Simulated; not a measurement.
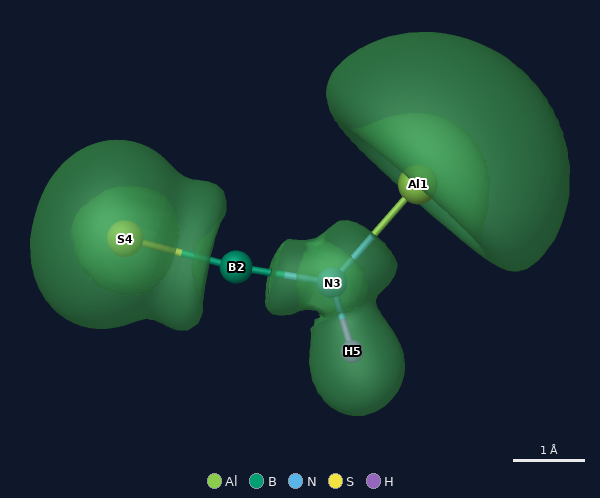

The picture shows: AlBHNS. Isosurface of the electron localisation function at 0.75 (green), seen across its widest extent. Core shells and regions of very low density are left out.

Geometry: r2SCAN-D4/def2-SVP.

Theory: isolated molecule in a Gaussian basis; Kohn-Sham density functional theory, functional PBE0.

Input file:

```
crystal:
  periodic: [false, false, false]
  atoms:
    - {symbol: Al, position_ang: [-0.301782, 0.833216, 0.642139]}
    - {symbol: B, position_ang: [-2.396434, -0.979579, 1.302866]}
    - {symbol: N, position_ang: [-1.030981, -0.775534, 1.244446]}
    - {symbol: S, position_ang: [-4.026922, -1.088676, 1.321653]}
    - {symbol: H, position_ang: [-0.448640, -1.558462, 1.550391]}
basis:
  gaussian:
    orbitals: def2-TZVPD
total_charge: 0
hamiltonian:
  xc: {name: PBE0}
output:
  forces: true
  orbitals: {seedname: orbitals}
```

Launched as:

```sh
dft run input.yaml --threads 1 --pin off --max-ram 2610MiB --events-out events.jsonl --progress --plain --runs-dir runs
```

Where are the electrons localised?

Answer. At this value the surface marks out one region on S in which the atom's valence shell and bonds are merged, one lobe on Al, pointing away from the bonds (lone pairs) and one joined region spread over several atoms (H, N), in which their bonds and any lone pairs are merged.

Values along some short contacts:
B–N (1.38 Å): the ELF peaks at about 0.90 between the atoms (a short, strongly polar bond). B–S (1.63 Å): the ELF peaks at about 0.85 between the atoms; a covalent bond.

Timing: the run behind this (5 atoms in its input) took 15 s on one thread of AMD EPYC (Zen 3). The host was shared, and the program was a development build.
